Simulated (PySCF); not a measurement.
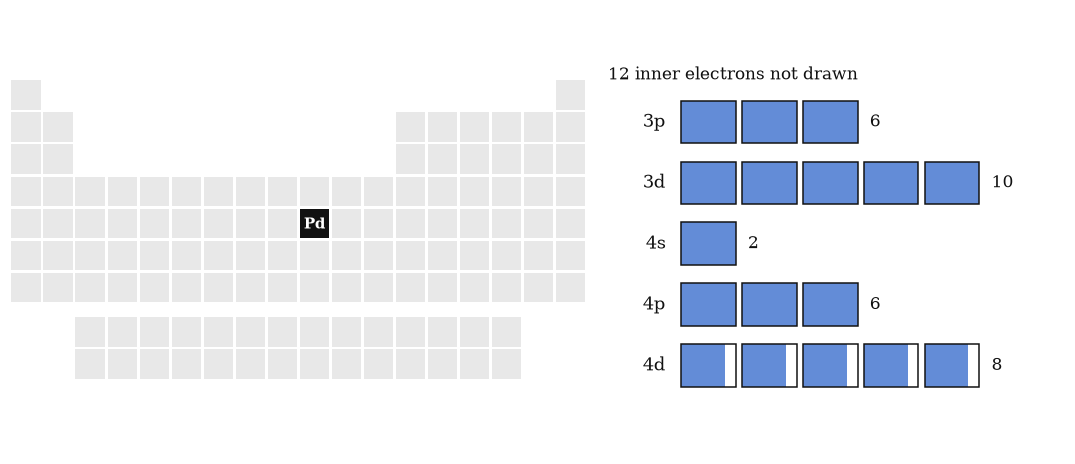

*Left, the place of palladium in the periodic table; right, the outer shells of the nominal configuration: a box for each of the 2l + 1 orbitals, shaded by the share of the shell that is filled, with the electron count at the right.*

## Run report: Pd²⁺, atomic calculation

Pd²⁺, configuration 1s2 2s2 2p6 3s2 3p6 3d10 4s2 4p6 4d8, multiplicity 3. Computed at this level: unrestricted MN15, def2-SVP with ECP28, scalar-relativistic core potential (PySCF).

The program's output (extracts):
```
damping factor = 0
level_shift factor = 0
DIIS = <class 'pyscf.scf.diis.CDIIS'>
diis_start_cycle = 1
diis_space = 10
diis_damp = 0
SCF conv_tol = 1e-09
SCF conv_tol_grad = None
number electrons alpha = 9  beta = 7
XC functionals = MN15
    H. S. Yu, X. He, S. L. Li, and D. G. Truhlar.,  Chem. Sci. 7, 5032-5051 (2016)
    H. S. Yu, X. He, S. L. Li, and D. G. Truhlar.,  Chem. Sci. 7, 5032-5051 (2016)
cycle= 1 E= -126.5253941252  delta_E= -0.0042  |g|= 0.0403  |ddm|= 0.128
cycle= 2 E= -126.525920423291  delta_E= -0.000526  |g|= 0.0159  |ddm|= 0.057
cycle= 3 E= -126.526020751363  delta_E= -0.0001  |g|= 0.000233  |ddm|= 0.0159
cycle= 4 E= -126.526020806746  delta_E= -5.54e-08  |g|= 1.56e-05  |ddm|= 0.000425
cycle= 5 E= -126.526020807005  delta_E= -2.58e-10  |g|= 1.18e-06  |ddm|= 3.05e-05
converged SCF energy = -126.526020807005  <S^2> = 2.0008684  2S+1 = 3.0005789
```

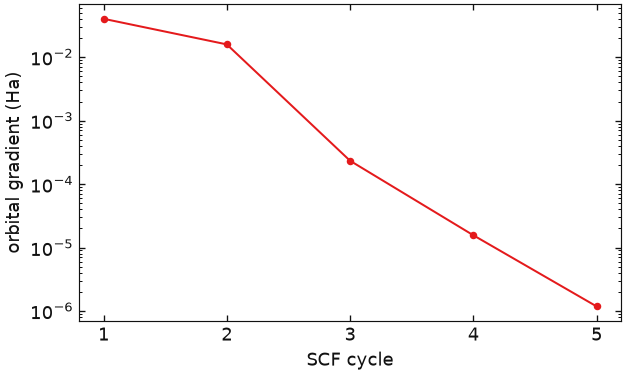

*Convergence: orbital gradient against the SCF cycle.*

The residual falls at every step. It goes from 0.040 to 1.2×10⁻⁶ in 5 steps.

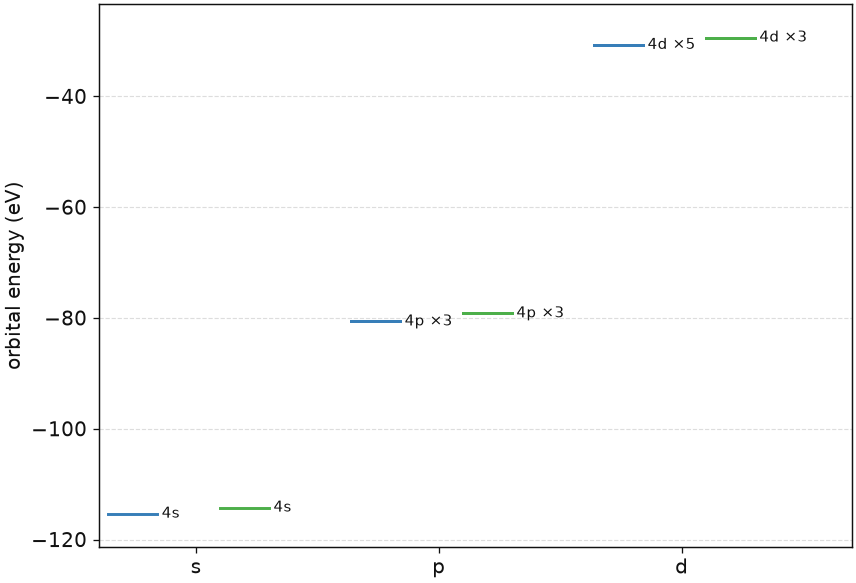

*Orbital energies of the mean field, from the top down to −115.3 eV, by angular momentum, α spin at the left of each column and β at the right; ×n counts the orbitals under one label.*

The highest filled orbital is 4d β at −29.4 eV, the lowest empty one d β at −23.7 eV.

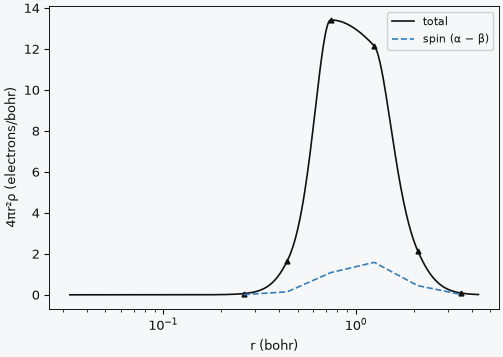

*Spherically averaged radial density 4πr²ρ of the mean field (valence electrons alone, under a core potential) and its spin part; markers are the stored points, which are sparse, and the line is a monotone interpolation between them.*

The largest stored value is 13.4 electrons/bohr at r = 0.74 bohr. Root-mean-square radii of the shells: 4s 1.01, 4p 1.12, 4d 1.50 bohr.

Input file:
```python
from pyscf import gto, scf, dft, mp, cc
import basis_set_exchange as bse
txt = bse.get_basis("def2-SVP", elements=["Pd"], fmt="nwchem", header=False)
cut = txt.index("\nECP")
mol = gto.M(atom="Pd 0 0 0", charge=2, spin=2, symmetry="D2h",
            basis=gto.basis.parse(txt[:cut]),
            ecp={"Pd": gto.basis.parse_ecp(txt[cut:])})
mf = dft.UKS(mol, xc="MN15")
mf.irrep_nelec = {'Ag': (3, 1), 'B1g': (1, 1), 'B2g': (1, 1), 'B3g': (1, 1), 'B1u': (1, 1), 'B2u': (1, 1), 'B3u': (1, 1)}
mf.kernel()
```

The script is an equivalent of what the driver set up; the driver started from orbitals of its own, so the log can be shorter than this script's would be, and it computed the properties (radii, ⟨L²⟩, response) afterwards. It held the occupations shell by shell, which the script's counts by irreducible representation don't always enforce.

The run was one of a batch that the task file lists, launched with:
```bash
OMP_NUM_THREADS=1 python <driver script> TASK.json OUT
```

Results in brief:

| quantity | value |
| --- | --- |
| outcome | converged |
| total energy (valence electrons, under a core potential) | −126.526021 hartree |
| ⟨S²⟩ | 2.001 |
| ⟨L²⟩ | 12.00 |
| SCF iterations | 5 |
| hardware | 1 thread of Intel Xeon, 108 GiB of memory available, shared host |

The PySCF run behind this needed 0.39 s on one thread of Intel Xeon Platinum 8559C. The machine was shared with other jobs. Work shared with other runs, such as the integrals, isn't counted.
